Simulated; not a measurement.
## How methods differ on SiH2O2 (SMILES O[Si]O)

SiH2O2: 5 atoms, total charge 0, spin state singlet. SMILES: `O[Si]O`. The shape is that of a PBE0-D4/def2-TZVP optimisation. This is one conformer, not always the lowest.

```
atom    x (Å)    y (Å)    z (Å)
   O  -1.4432  -0.1056  -0.2750
  Si  -0.2120  -0.7913   0.5677
   O   1.0360   0.1875   0.0686
   H  -1.2319   0.6489  -0.8361
   H   1.9011  -0.0131   0.4334
```

Quantity: the energy change with the Si2–O3 bond stretched from 1.663 to 2.078 Å, in eV. The values are calculated.

| level | kind | program | value (eV) | less FCI/STO-3G | CPU time (all runs) |
| --- | --- | --- | --- | --- | --- |
| HF/STO-3G (restricted) | Hartree–Fock | unnamed code | 1.98 | +0.54 | 0.2 s |
| PBE/STO-3G (restricted) | GGA | unnamed code | 1.15 | -0.29 | 2.7 s |
| r2SCAN/STO-3G (restricted) | meta-GGA | unnamed code | 1.33 | -0.11 | 5.5 s |
| BHLYP/STO-3G (restricted) | global hybrid | unnamed code | 1.70 | +0.26 | 2.1 s |
| CAM-B3LYP/STO-3G (restricted) | range-separated hybrid | unnamed code | 1.58 | +0.14 | 2.4 s |
| wB97M-V/STO-3G (restricted) | range-separated hybrid | unnamed code | 1.59 | +0.15 | 36 s |
| B2PLYP/STO-3G (restricted) | double hybrid | unnamed code | 1.50 | +0.06 | 3.2 s |
| MP2/STO-3G (restricted) | perturbation theory | unnamed code | 1.68 | +0.24 | 0.33 s |
| CCSD(T)/STO-3G (restricted) | coupled cluster or CI | unnamed code | 1.48 | +0.04 | 0.49 s |
| FCI/STO-3G | exact in the basis | unnamed code | 1.44 | 0.00 | 44 s |

FCI/STO-3G is exact within its basis and frozen core, so for wave-function methods in that basis the difference is their error; functionals converge differently with the basis, so for them it is only a difference. The first shape isn't each level's own minimum. The values span 1.15 to 1.98 eV. All rows use very small basis sets, so none should be taken for the real molecule's value. Times are those of the runs behind each value, whatever else they computed, on shared processors: orders of magnitude only.

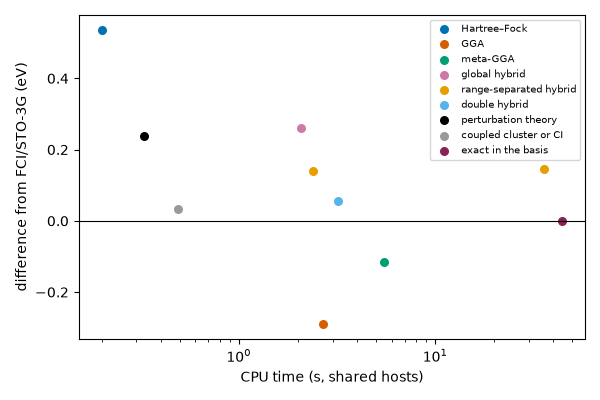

Difference from FCI/STO-3G against processor time, one point a level.

Hardware used for the timed runs behind this: one thread of Arm Neoverse V2. The hosts were shared with other jobs. The program was a development build.
